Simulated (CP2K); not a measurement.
# SiCl3O (SMILES [O][Si](Cl)(Cl)Cl): GFN1-xTB

Aim: the energy change on altering one bond length of SiCl3O at GFN1-xTB, from 2 runs. 

The results are computed with CP2K 2026.2.

14 further runs of the same task are left out: 13 that didn't finish, 1 set aside as unsound or not needed.

### Step 1. The system as given

SiCl3O: 5 atoms, total charge 0, spin state doublet. SMILES: `[O][Si](Cl)(Cl)Cl`. The shape is that of a PBE0-D4/def2-TZVP optimisation.

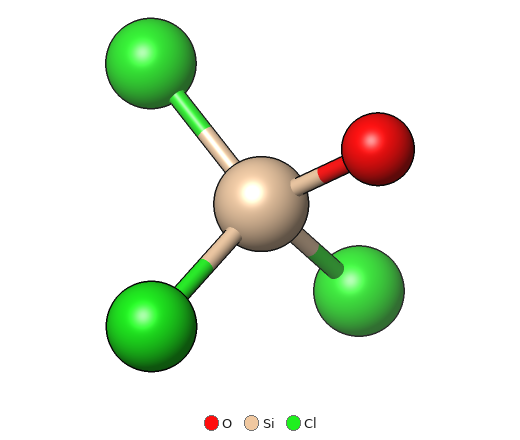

The structure, seen from a chosen angle (oxygen red, silicon light orange, chlorine green).

### Step 2. A single-point energy at GFN1-xTB

Contents of molecule.xyz:

```xyz
5

O      0.815000    -1.070800     1.039300
Si     0.038600    -0.018800     0.041000
Cl    -1.536500     0.855600     0.950500
Cl    -0.542800    -1.265500    -1.438700
Cl     1.275600     1.425900    -0.633600
```

Contents of calc.inp:

```
&GLOBAL
    PROJECT_NAME calc
    RUN_TYPE ENERGY
    PRINT_LEVEL MEDIUM
&END GLOBAL

&FORCE_EVAL
    METHOD Quickstep
    &DFT
        MULTIPLICITY 2
        UKS T
        # Quickstep
        &QS
            METHOD XTB
            EPS_DEFAULT 1.0E-10
            &XTB
                GFN_TYPE 1
                CHECK_ATOMIC_CHARGES F
            &END XTB
        &END QS
        # cluster boundary conditions
        &POISSON
            PERIODIC NONE
            POISSON_SOLVER ANALYTIC
        &END POISSON
        &SCF
            SCF_GUESS ATOMIC
            EPS_SCF 1.0E-06
            MAX_SCF 40
            &OT
                MINIMIZER CG
                PRECONDITIONER FULL_SINGLE_INVERSE
            &END OT
            &OUTER_SCF
                EPS_SCF 1.0E-06
                MAX_SCF 10
            &END OUTER_SCF
        &END SCF
        # extra output
        &PRINT
            &MOMENTS
                PERIODIC F
                REFERENCE COM
                MAX_MOMENT 1
            &END MOMENTS
            &MO_CUBES
                NLUMO 3
                NHOMO -1
                WRITE_CUBE F
            &END MO_CUBES
            &HIRSHFELD OFF
            &END HIRSHFELD
        &END PRINT
    &END DFT
    &SUBSYS
        &CELL
            ABC 18.8 18.7 18.5
            PERIODIC NONE
        &END CELL
        &TOPOLOGY
            COORD_FILE_NAME molecule.xyz
            COORD_FILE_FORMAT XYZ
            &CENTER_COORDINATES
            &END CENTER_COORDINATES
        &END TOPOLOGY
    &END SUBSYS
&END FORCE_EVAL
```

Run with:

```bash
OMP_NUM_THREADS=1 cp2k.psmp -i calc.inp -o calc.out
```

The log of the run, shortened:

```text
CP2K| version string:                                       CP2K version 2026.2
[...]
 GLOBAL| Method name                                                        CP2K
[...]
 GLOBAL| Run type                                                         ENERGY
[...]
                             - Atoms:                                          5
[...]
                             - Spherical basis functions:                     40
[...]
 Number of electrons:                                                         16
[...]
     1 OT CG       0.80E-01    0.1     0.05121652       -19.1919284987 -1.92E+01
[...]
    31 OT CG       0.16E+00    0.0     0.00000061       -19.4671787392 -1.31E-10
  *** SCF run converged in    31 steps ***
[...]
 TB_DIPOLE| Moment [Debye]         -1.58331350       1.28576952      -3.00244203
 TB_DIPOLE| Derivative [a.u.]       0.00000000       0.00000000       0.00000000
[...]
 ENERGY| Total FORCE_EVAL ( QS ) energy [hartree]            -19.467178739166027
[...]
```

It took 6 s on 1 thread of Intel Xeon at 2.50GHz (Skylake/Cascade Lake), shared host; peak memory 0.2 GiB.

### Step 3. The distorted shape at the same level

Contents of molecule.xyz:

```xyz
5

O     -0.174576    -2.226532     1.578967
Si    -0.950976    -1.174532     0.580667
Cl    -2.526076    -0.300132     1.490167
Cl    -1.532376    -2.421232    -0.899033
Cl     1.275600     1.425900    -0.633600
```

Contents of mol.inp:

```
&global
   project mol
   run_type ENERGY
   print_level MEDIUM
&end global

&force_eval
   method QUICKSTEP
   &dft
      multiplicity 2
      spin_polarized T
      # Quickstep
      &qs
         method XTB
         eps_default 1.0E-10
         &xtb
            gfn_type 1
            check_atomic_charges F
         &end xtb
      &end qs
      # isolated system
      &poisson
         periodic NONE
         poisson_solver ANALYTIC
      &end poisson
      # self-consistent field
      &scf
         scf_guess ATOMIC
         eps_scf 1.0E-06
         max_scf 40
         &ot
            minimizer CG
            preconditioner FULL_SINGLE_INVERSE
         &end ot
         &outer_scf
            eps_scf 1.0E-06
            max_scf 10
         &end outer_scf
      &end scf
      # extra output
      &print
         &moments
            periodic F
            reference COM
            max_moment 1
         &end moments
         &mo_cubes
            nlumo 3
            nhomo -1
            write_cube F
         &end mo_cubes
         &hirshfeld OFF
         &end hirshfeld
      &end print
   &end dft
   &subsys
      # vacuum box
      &cell
         abc 19.8 19.8 18.5
         periodic NONE
      &end cell
      &topology
         coord_file_name molecule.xyz
         coord_file_format XYZ
         &center_coordinates
         &end center_coordinates
      &end topology
   &end subsys
&end force_eval
```

Run with:

```bash
OMP_NUM_THREADS=1 cp2k.psmp -i mol.inp -o mol.out
```

The log of the run, shortened:

```text
CP2K| version string:                                       CP2K version 2026.2
[...]
 GLOBAL| Method name                                                        CP2K
[...]
 GLOBAL| Run type                                                         ENERGY
[...]
                             - Atoms:                                          5
[...]
                             - Spherical basis functions:                     40
[...]
 Number of electrons:                                                         16
[...]
     1 OT CG       0.80E-01    0.1     0.07282938       -18.9260454574 -1.89E+01
[...]
    31 OT CG       0.35E+00    0.0     0.00000095       -19.3687068043 -4.10E-10
  *** SCF run converged in    31 steps ***
[...]
 TB_DIPOLE| Moment [Debye]         -3.13666640       1.01392850      -1.96212915
 TB_DIPOLE| Derivative [a.u.]       0.00000000       0.00000000       0.00000000
[...]
 ENERGY| Total FORCE_EVAL ( QS ) energy [hartree]            -19.368706804307681
[...]
```

It took 5.1 s on 1 thread of Intel Xeon at 2.50GHz (Skylake/Cascade Lake), shared host; peak memory 0.2 GiB.

### Step 4. What came out

Level: GFN1-xTB.

| quantity | value |
| --- | --- |
| first shape: total energy | -19.46718 Eh |
| first shape: dipole moment (from atomic charges alone) | 3.63 D |
| first shape: HOMO energy (highest over α and β) | -12.61 eV |
| first shape: dispersion energy | -7.17 kJ/mol |
| distorted shape: total energy | -19.36871 Eh |
| distorted shape: dipole moment (from atomic charges alone) | 3.84 D |
| distorted shape: HOMO energy (highest over α and β) | -12.49 eV |
| distorted shape: dispersion energy | -6.66 kJ/mol |
| energy change with the Si2–Cl5 bond stretched from 2.018 to 3.632 Å | 2.680 eV |

In words: With the Si2–Cl5 bond stretched from 2.018 to 3.632 Å the energy rises by 2.68 eV (259 kJ/mol). The first shape isn't relaxed at this level, so the change isn't measured from a minimum. The dipole (first shape) comes from point charges on the atoms alone, without atomic dipoles, so it is partial. The dipole (distorted shape) comes from point charges on the atoms alone, without atomic dipoles, so it is partial.
